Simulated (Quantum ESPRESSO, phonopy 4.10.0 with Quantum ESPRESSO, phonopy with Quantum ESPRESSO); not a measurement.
# WS2, 1 layer: phonons by finite displacements, part 2 of 2

How does WS2, 1 layer vibrate?

Quantum ESPRESSO 7.5; DFT LDA, plane waves, GBRV ultrasoft pseudopotentials (first level; the others are named where they enter).

So far. Step 4 (From forces to phonons, Quantum ESPRESSO LDA (own cell)): The lowest mode on the 3×3×1 mesh, acoustic ones at Γ apart, lies at 110 cm⁻¹.

## 7. From forces to phonons, Quantum ESPRESSO PBEsol (own cell) (continued)

Level of this step: DFT PBEsol, plane waves, GBRV ultrasoft pseudopotentials (phonopy 4.10.0 with Quantum ESPRESSO).

The phonon density of states has structure finer than the step of the table below, so its rows give means over 25 cm⁻¹, whole bins alone (the curve runs from -10 to 462 cm⁻¹). Peaks (cm⁻¹: height): S 348.9: 0.131, 402.2: 0.0482; W 141.3: 0.0520, 173.9: 0.0349, 348.9: 0.0183.

Phonopy on the run's constants, 21x21x1 mesh, Gaussian sigma 3.4 cm-1. The phonon density of states by wavenumber; means over each step; values in 1/cm⁻¹/cell:

| wavenumber (cm⁻¹) | S | W |
| --- | --- | --- |
| 25 | 0.00111 | 0.00306 |
| 50 | 0.00173 | 0.00470 |
| 75 | 0.00262 | 0.00732 |
| 100 | 0.00376 | 0.0113 |
| 125 | 0.00693 | 0.0249 |
| 150 | 0.00478 | 0.0236 |
| 175 | 0.00352 | 0.0199 |
| 200 | 2.5e-5 | 1.1e-4 |
| 225 | 0 | 0 |
| 250 | 0 | 0 |
| 275 | 2.0e-5 | 0 |
| 300 | 0.0148 | 6.6e-5 |
| 325 | 0.0328 | 6.6e-4 |
| 350 | 0.0927 | 0.0123 |
| 375 | 0.0294 | 0.00540 |
| 400 | 0.0343 | 0.00451 |
| 425 | 0.0112 | 0.00160 |

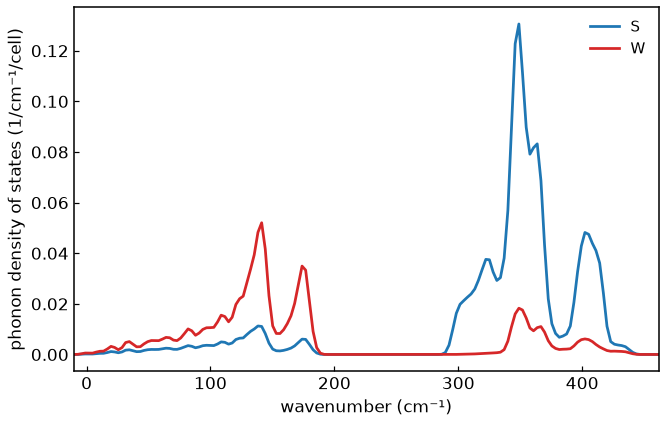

Phonon density of states, plotted against wavenumber.

Harmonic thermodynamic functions per atom, summed by phonopy over a mesh off the zone centre; melting is ignored. Thermodynamic functions:

| T (K) | F_vib (meV/atom) | S (J/mol-atom/K) | C_V (J/mol-atom/K) |
| --- | --- | --- | --- |
| 0 | 52.25 | 0 | 0 |
| 50 | 51.93 | 1.82 | 3.392 |
| 100 | 49.99 | 5.843 | 8.953 |
| 200 | 39.13 | 15.06 | 17.55 |
| 300 | 19.29 | 22.95 | 21.1 |
| 400 | -7.89 | 29.26 | 22.65 |
| 500 | -40.97 | 34.41 | 23.43 |
| 600 | -78.93 | 38.73 | 23.88 |
| 700 | -121 | 42.43 | 24.16 |
| 800 | -166.7 | 45.67 | 24.34 |
| 900 | -215.6 | 48.54 | 24.46 |
| 1000 | -267.2 | 51.12 | 24.55 |

The highest optical mode at Γ goes from 443 cm⁻¹ in the first level to 438 cm⁻¹, in a cell 1.3 % larger, which alone would push it that way.

## 8. The two compared: Quantum ESPRESSO LDA GBRV ultrasoft 40 (own cell) and Quantum ESPRESSO PBEsol GBRV ultrasoft 40 (own cell)

Modes are matched by rank at each shared wavevector, so modes of unlike symmetry can be paired where their order differs.

Worked out from the results:

| Property | Result |
| --- | --- |
| root-mean-square difference | 4.39 cm⁻¹ |
| largest difference | 5.92 cm⁻¹ |
| root-mean-square difference on the path | 4.2 cm⁻¹ |
| largest difference on the path | 5.9 cm⁻¹ |

The 12 of 24 modes that differ most. Frequencies side by side:

| q (reciprocal lattice) | mode | Quantum ESPRESSO LDA GBRV ultrasoft 40 (own cell) (cm⁻¹) | Quantum ESPRESSO PBEsol GBRV ultrasoft 40 (own cell) (cm⁻¹) |
| --- | --- | --- | --- |
| 0 0 0 | 6 | 360.9 | 355.8 |
| 0 0 0 | 7 | 360.9 | 355.8 |
| 0 0 0 | 8 | 421.3 | 416.2 |
| 0 0 0 | 9 | 443.1 | 438.4 |
| 0.3333 0 0 | 5 | 350.9 | 345.7 |
| 0.3333 0 0 | 7 | 363.9 | 359.1 |
| 0.3333 0 0 | 8 | 382.2 | 376.9 |
| 0.3333 0 0 | 9 | 413.4 | 407.8 |
| 0.3333 0.3333 0 | 4 | 342.9 | 337.6 |
| 0.3333 0.3333 0 | 7 | 363.1 | 357.8 |
| 0.3333 0.3333 0 | 8 | 367.8 | 361.9 |
| 0.3333 0.3333 0 | 9 | 398.6 | 392.9 |

Lines: Quantum ESPRESSO LDA GBRV ultrasoft 40 (own cell). Phonon branches along the path, in cm⁻¹:

| point | branch 1 | branch 2 | branch 3 | branch 4 | branch 5 | branch 6 | branch 7 | branch 8 | branch 9 |
| --- | --- | --- | --- | --- | --- | --- | --- | --- | --- |
| Γ | 0 | 0 | 0 | 300 | 300 | 361 | 361 | 421 | 443 |
| M | 136 | 142 | 180 | 328 | 347 | 350 | 371 | 375 | 408 |
| K | 145 | 148 | 186 | 343 | 354 | 357 | 363 | 368 | 399 |
| Γ | 0 | 0 | 0 | 300 | 300 | 361 | 361 | 421 | 443 |

The same for Quantum ESPRESSO PBEsol GBRV ultrasoft 40 (own cell):

| point | branch 1 | branch 2 | branch 3 | branch 4 | branch 5 | branch 6 | branch 7 | branch 8 | branch 9 |
| --- | --- | --- | --- | --- | --- | --- | --- | --- | --- |
| Γ | 0 | 0 | 0 | 296 | 296 | 356 | 356 | 416 | 438 |
| M | 134 | 140 | 178 | 324 | 342 | 345 | 367 | 370 | 402 |
| K | 143 | 147 | 183 | 338 | 350 | 352 | 358 | 362 | 393 |
| Γ | 0 | 0 | 0 | 296 | 296 | 356 | 356 | 416 | 438 |

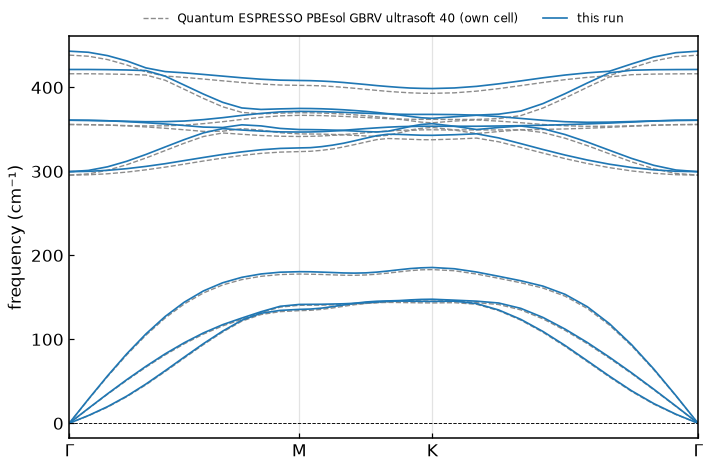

Phonon branches along the path; dashed: Quantum ESPRESSO PBEsol GBRV ultrasoft 40 (own cell).

Differences on the mesh leave out the acoustic modes at Γ and count each listed wavevector once.

The largest difference on the solved modes is 5.9 cm⁻¹, 1.3 % of the first level's highest frequency, between 368 and 362 cm⁻¹ as paired by rank.

## 9. The ladder

Results and cost are set side by side.

No LO-TO term in any row. Ladder, by row:

| level | volume (Å³/atom) | highest (cm⁻¹) | mean (cm⁻¹) | softest on the mesh (cm⁻¹) | zero-point energy (eV/cell) | CPU time (s) | supercell |
| --- | --- | --- | --- | --- | --- | --- | --- |
| Quantum ESPRESSO LDA GBRV ultrasoft 40 (own cell) | 51.19 | 443.1 | 284.9 | 109.7 | 0.1589 | 8307 | 3x3x1 |
| Quantum ESPRESSO PBEsol GBRV ultrasoft 40 (own cell) | 51.84 | 438.4 | 281.1 | 108.6 | 0.1568 | 8352 | 3x3x1 |

The highest mode spans 438.4 to 443.1 cm⁻¹ over the rows.

## 10. Summary of results

| Item | Value |
| --- | --- |
| space group after relaxation | P-6m2 |
| highest optical zone-centre mode (no LO-TO term) (first level) | 443.1 cm⁻¹ |
| lowest mode on the q mesh (acoustic ones at the zone centre apart) (first level) | 109.7 cm⁻¹ |
| zero-point energy per atom (first level) | 53.0 meV |
| heat capacity at 300 K (first level) | 21.0 J/(mol atoms K) |
| highest frequency, Quantum ESPRESSO LDA GBRV ultrasoft 40 (own cell) | 443.1 cm⁻¹ |
| highest frequency, Quantum ESPRESSO PBEsol GBRV ultrasoft 40 (own cell) | 438.4 cm⁻¹ |

In words: Each in its own relaxed cell, Quantum ESPRESSO PBEsol GBRV ultrasoft 40 misses Quantum ESPRESSO LDA GBRV ultrasoft 40 by 0.99 % of its highest frequency (root mean square). With Quantum ESPRESSO LDA, WS2 is stable on the wavevectors solved, and its spectrum reaches 443 cm⁻¹. Where modes are paired by rank, a crossing of modes can hide larger changes than these shares show. These are harmonic frequencies at zero temperature: anharmonic shifts and linewidths and thermal expansion are left out. Spin-orbit coupling is left out, which can matter for the heavy elements here. The sheet is repeated along c with vacuum between and no cut of the Coulomb interaction; the bending branch near Γ is rough. The cell holds a single layer. Volumes include the vacuum, so their changes are changes of area.

Wall times in the study that this comes from, which may hold more runs than are used here (Quantum ESPRESSO, WS2), all on 8 threads of Arm Neoverse V2, shared host:

| run | level | atoms | k-mesh | supercell | wall time |
| --- | --- | --- | --- | --- | --- |
| relax cell and atoms | LDA | 3 | 9×9×1 | – | 60 s |
| forces on displaced supercells | LDA | 3 in the unit cell | 3×3×1 | 3×3×1 | 16 min |
| forces on displaced supercells | PBEsol | 3 in the unit cell | 3×3×1 | 3×3×1 | 16 min |

[Hosts, paths, dates, database ids (printed as entryN), source tags and the programs' standing remarks are cut or masked in the printed files.]
